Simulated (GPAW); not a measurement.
# Settings that the conductance of a Zr chain with one S atom in line needs, part 4 of 4

Wanted: a convergence study of zero-bias transport through a Zr chain with one S atom in line, with run times.

GPAW 26.7.0; GPAW LCAO, PAW setups; Landauer transmission from Green's functions with principal layers (ASE), zero bias.

So far, transmission at the Fermi level (one spin): 2.10 in steps 2, 14, 16, 17 and 19.

**20. K-points along the lead: lead_nz = 4**

run.py reads:

```python
import json
import numpy as np
from ase import Atoms
from ase.transport.calculators import TransportCalculator
from gpaw import GPAW, FermiDirac
from gpaw.lcao.tools import get_lcao_hamiltonian
from scipy.linalg import eigh

# The junction with lead layers at both ends, along the third cell vector
device = Atoms(
    ['Zr', 'Zr', 'Zr', 'Zr', 'Zr', 'Zr', 'S', 'Zr', 'Zr', 'Zr', 'Zr', 'Zr', 'Zr'],
    positions=[
        [4.50000, 4.50000, 1.30000],
        [4.50000, 4.50000, 3.90000],
        [4.50000, 4.50000, 6.50000],
        [4.50000, 4.50000, 9.10000],
        [4.50000, 4.50000, 11.70000],
        [4.50000, 4.50000, 14.30000],
        [4.50000, 4.50000, 16.48750],
        [4.50000, 4.50000, 18.67500],
        [4.50000, 4.50000, 21.27500],
        [4.50000, 4.50000, 23.87500],
        [4.50000, 4.50000, 26.47500],
        [4.50000, 4.50000, 29.07500],
        [4.50000, 4.50000, 31.67500]],
    cell=[[9.0, 0.0, 0.0], [0.0, 9.0, 0.0], [0.0, 0.0, 32.975]],
    pbc=True)

# One principal layer of the lead: the first 4 atoms of the device
lead = Atoms(
    ['Zr', 'Zr', 'Zr', 'Zr'],
    positions=[
        [4.50000, 4.50000, 1.30000],
        [4.50000, 4.50000, 3.90000],
        [4.50000, 4.50000, 6.50000],
        [4.50000, 4.50000, 9.10000]],
    cell=[[9.0, 0.0, 0.0], [0.0, 9.0, 0.0], [0.0, 0.0, 10.4]],
    pbc=True)

settings = dict(mode='lcao', basis='dzp', xc='LDA', h=0.2,
                occupations=FermiDirac(0.1), maxiter=250,
                mixer=dict(beta=0.1, nmaxold=8, weight=100.0),
                convergence=dict(density=0.0001))
energies = np.arange(-2, 2 + 1e-9, 0.05)
eta = 0.0001
n1, n2 = 1, 1
# k and -k transmit alike, so half of the mesh across the current serves
mesh = [(i, j) for i in range(n1) for j in range(n2) if (i, j) <= (-i % n1, -j % n2)]
weights = np.array([1 if (i, j) == (-i % n1, -j % n2) else 2 for i, j in mesh]) / (n1 * n2)

# [... helper functions left out ...]
fermi_lead = ground_state(lead, (1, 1, 4), 'lead.txt')
fermi_device = ground_state(device, (1, 1, 3), 'device.txt')
# [... loop over the mesh left out, but for ...]
        # Shift the lead onto the potential of the device's first layer
        shift = ((H[:, 0, 0] - H0[:, 0, 0]) / S0[0, 0]).real.mean()
# [...]
kT = 8.617333e-5 * 77
bias = [0.1, 0.2, 0.5, 1.0, 1.5, 2.0]
# [... integrals and printing left out ...]
```

The run is started by

```sh
$ OMP_NUM_THREADS=1 OPENBLAS_NUM_THREADS=2 python run.py
```

What it wrote:

```text
basis functions: device 361, principal layer 116
Fermi level: lead -1.9773 eV, device -2.0679 eV; lead shifted by 0.0513 eV
largest coupling past the next layer 9.78e-06 eV, largest misfit of the first layer 0.064 eV
  E-E_F (eV)   T (one spin)  [channel counts left out]
    -2.000    1.2578e-01
    -1.950    1.3222e-01
    -1.900    1.3778e-01
    -1.850    1.4236e-01
    -1.800    1.4587e-01
    -1.750    1.4677e-01
    -1.700    1.4892e-01
    -1.650    1.4826e-01
    -1.600    1.4596e-01
    -1.550    1.4198e-01
    -1.500    2.1960e-01
    -1.450    4.0254e-01
    -1.400    5.5667e-01
    -1.350    6.8497e-01
    -1.300    7.9462e-01
    -1.250    8.9049e-01
[...]
1.650    6.1969e-01
     1.700    6.1464e-01
     1.750    6.0701e-01
     1.800    5.9787e-01
     1.850    5.8832e-01
     1.900    5.7638e-01
     1.950    5.6101e-01
     2.000    5.4207e-01
conductance at 77 K: 2.1153 G0 a cell; thermopower -0.02558 uV/K
current from the zero-bias T(E) at 0.1 V: 16.386 uA
current from the zero-bias T(E) at 0.2 V: 32.842 uA
current from the zero-bias T(E) at 0.5 V: 82.979 uA
current from the zero-bias T(E) at 1.0 V: 163.19 uA
current from the zero-bias T(E) at 1.5 V: 238.53 uA
current from the zero-bias T(E) at 2.0 V: 304.74 uA
```

Wall time 90 s (2 threads of Intel Xeon 6975P-C (Granite Rapids), shared host); peak memory 1.3 GiB.

This step gave:

```yaml
conductance: 2.115 G₀
largest_misfit_of_the_first_principal_layer: 0.06405 eV
shift_that_aligns_the_lead: 0.05134 eV
transmission_at_the_fermi_level_one_spin: 2.116
```

One spin. Transmission, zone mean against energy, zero at the Fermi level:

| energy (eV) | transmission, zone mean |
| --- | --- |
| -2.000 | 0.126 |
| -1.500 | 0.220 |
| -1.000 | 1.35 |
| -0.500 | 1.93 |
| 0.000 | 2.12 |
| 0.200 | 2.27 |
| 0.500 | 2.09 |
| 1.000 | 1.48 |
| 1.500 | 0.635 |
| 2.000 | 0.542 |

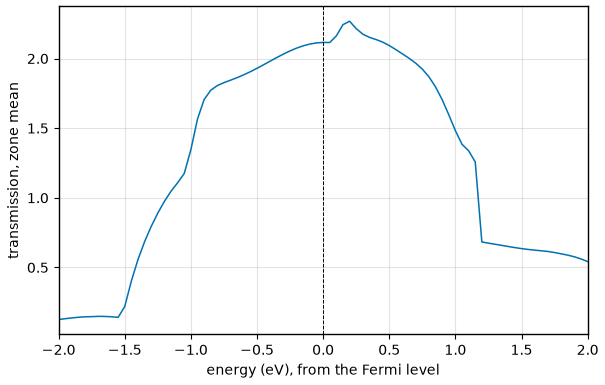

Transmission, zone mean, plotted against energy.

Not self-consistent under bias; the bias window is split evenly. Current through one cell, from the zero-bias transmission against bias:

| bias (V) | current through one cell, from the zero-bias transmission (μA) |
| --- | --- |
| 0.100 | 16.4 |
| 0.200 | 32.8 |
| 0.500 | 83.0 |
| 1.000 | 163 |
| 1.500 | 239 |
| 2.000 | 305 |

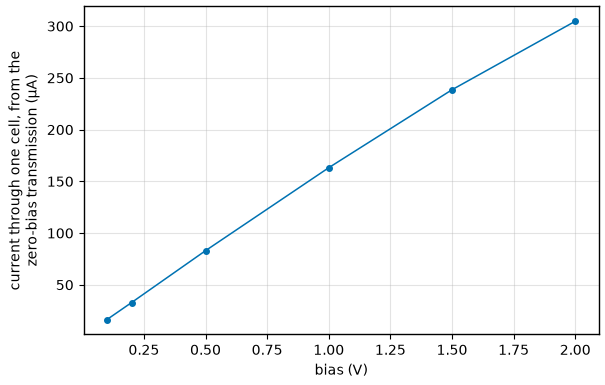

Current through one cell, from the zero-bias transmission against bias.

The conductance, 2.12 G₀, lies 0.4 % above that of the base run.

**21. Varying the k-points along the lead: lead_nz = 8**

run.py: that of step 20 with these lines changed.

```diff
@@ -51,3 +51,3 @@
 # [... helper functions left out ...]
-fermi_lead = ground_state(lead, (1, 1, 4), 'lead.txt')
+fermi_lead = ground_state(lead, (1, 1, 8), 'lead.txt')
 fermi_device = ground_state(device, (1, 1, 3), 'device.txt')
```

What it wrote:

```text
basis functions: device 361, principal layer 116
Fermi level: lead -2.0019 eV, device -2.0679 eV; lead shifted by 0.0022 eV
largest coupling past the next layer 9.77e-06 eV, largest misfit of the first layer 0.022 eV
  E-E_F (eV)   T (one spin)  [channel counts left out]
    -2.000    1.2554e-01
    -1.950    1.3272e-01
    -1.900    1.3892e-01
[...]
1.950    5.4652e-01
     2.000    5.3017e-01
conductance at 77 K: 2.1038 G0 a cell; thermopower -0.3056 uV/K
current from the zero-bias T(E) at 0.1 V: 16.346 uA
current from the zero-bias T(E) at 0.2 V: 32.844 uA
current from the zero-bias T(E) at 0.5 V: 82.824 uA
current from the zero-bias T(E) at 1.0 V: 163.73 uA
current from the zero-bias T(E) at 1.5 V: 239.33 uA
current from the zero-bias T(E) at 2.0 V: 304.24 uA
```

Run time: 94 s. Hardware: 2 threads; peak memory 1.3 GiB.

One spin. Table of transmission, zone mean by energy, zero at the Fermi level:

| energy (eV) | transmission, zone mean |
| --- | --- |
| -2.000 | 0.126 |
| -1.500 | 0.231 |
| -1.000 | 1.36 |
| -0.500 | 1.98 |
| 0.000 | 2.10 |
| 0.200 | 2.23 |
| 0.500 | 2.08 |
| 1.000 | 1.53 |
| 1.500 | 0.654 |
| 2.000 | 0.530 |

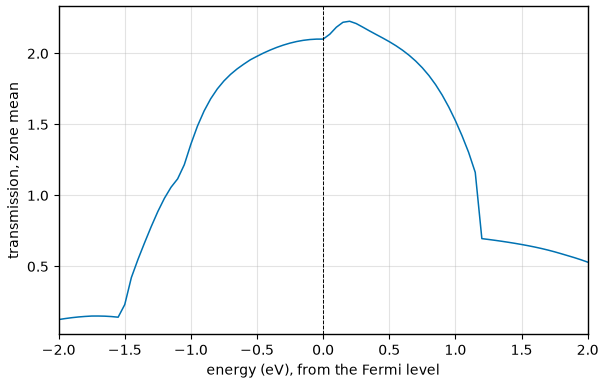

Transmission, zone mean, plotted against energy.

The conductance equals that of the base run to 0.2 %.

**22. K-points along the lead: lead_nz = 30**

run.py: that of step 21 with these lines changed.

```diff
@@ -51,3 +51,3 @@
 # [... helper functions left out ...]
-fermi_lead = ground_state(lead, (1, 1, 8), 'lead.txt')
+fermi_lead = ground_state(lead, (1, 1, 30), 'lead.txt')
 fermi_device = ground_state(device, (1, 1, 3), 'device.txt')
```

What it wrote:

```text
basis functions: device 361, principal layer 116
Fermi level: lead -2.0006 eV, device -2.0679 eV; lead shifted by 0.0065 eV
largest coupling past the next layer 9.77e-06 eV, largest misfit of the first layer 0.025 eV
  E-E_F (eV)   T (one spin)  [channel counts left out]
    -2.000    1.2551e-01
    -1.950    1.3262e-01
    -1.900    1.3877e-01
[...]
1.950    5.4697e-01
     2.000    5.3041e-01
conductance at 77 K: 2.1067 G0 a cell; thermopower -0.3616 uV/K
current from the zero-bias T(E) at 0.1 V: 16.377 uA
current from the zero-bias T(E) at 0.2 V: 32.896 uA
current from the zero-bias T(E) at 0.5 V: 82.914 uA
current from the zero-bias T(E) at 1.0 V: 163.78 uA
current from the zero-bias T(E) at 1.5 V: 239.3 uA
current from the zero-bias T(E) at 2.0 V: 304.26 uA
```

Elapsed: 1.9 min, on 2 threads; peak memory 1.3 GiB.

The conductance equals that of the base run to 0.2 %.

**23. Convergence in the k-points along the lead**

The runs and the base run on one axis.

This step: convergence of the conductance (GPAW 26.7.0).

The conductance by k-points along the lead:

| k-points along the lead | conductance (G₀) |
| --- | --- |
| 2.0 | 2.10 |
| 4.0 | 2.12 |
| 8.0 | 2.10 |
| 11.0 | 2.11 |
| 30.0 | 2.11 |

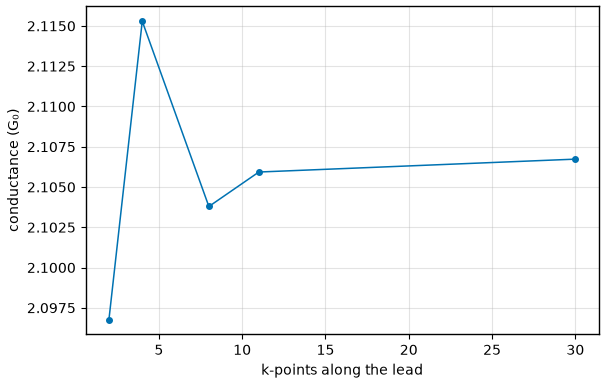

Conductance against k-points along the lead.

**24. Results**

```
conductance at the base settings                     : 2.11 G₀
range over the periods in a principal layer (2 to 5) : 1.76 to 2.11 G₀
range over the width of the vacuum box (5 to 13 Å)   : 2.09 to 2.42 G₀
range over the grid spacing (0.14 to 0.3 Å)          : 2.10 to 2.11 G₀
range over the k-points along the lead (2 to 30)     : 2.10 to 2.12 G₀
```

**Reading.** At the base settings the conductance, averaged at 77 K, is 2.11 G₀. In the periods in a principal layer, 4 already gives the conductance within 3 % of the finest value tried; currents at finite bias may need more. In the width of the vacuum box, 7.5 Å already gives the conductance within 3 % of the finest value tried; currents at finite bias may need more. In the grid spacing, no value tried moves the conductance by 3 %. In the k-points along the lead, no value tried moves the conductance by 3 %. T is read at the junction's Fermi level after the lead is aligned to it, so the test of the lead's mesh is blind to a shift of the lead's own level, and the junction's own mesh wasn't varied. Over the ranges tried, the periods in a principal layer moves it most, counted as a ratio. The geometry was built from estimated bond lengths and not relaxed, so the numbers describe this model structure. The run had no spin polarisation, so a magnetic state, which chains and small molecules with open shells often have, wasn't tested. An evenly spaced straight chain is an idealisation: free chains tend to dimerise, zigzag or, where a band edge lies near the Fermi level, turn magnetic. The currents use the zero-bias T(E) throughout, which holds only while the bias is small against the distance to the nearest feature. The thermopower isn't quoted: it samples T(E) farther from the Fermi level than the conductance does, and the energy grid wasn't tested for it.

[Logs are printed without paths, hosts, clocks, repeated set-up lines and the standing remarks that a program may print on its own settings, such as how far it seeks lower states.]

[Hosts, paths, dates, database ids (printed as entryN), source tags and the programs' standing remarks are cut or masked in the printed files.]
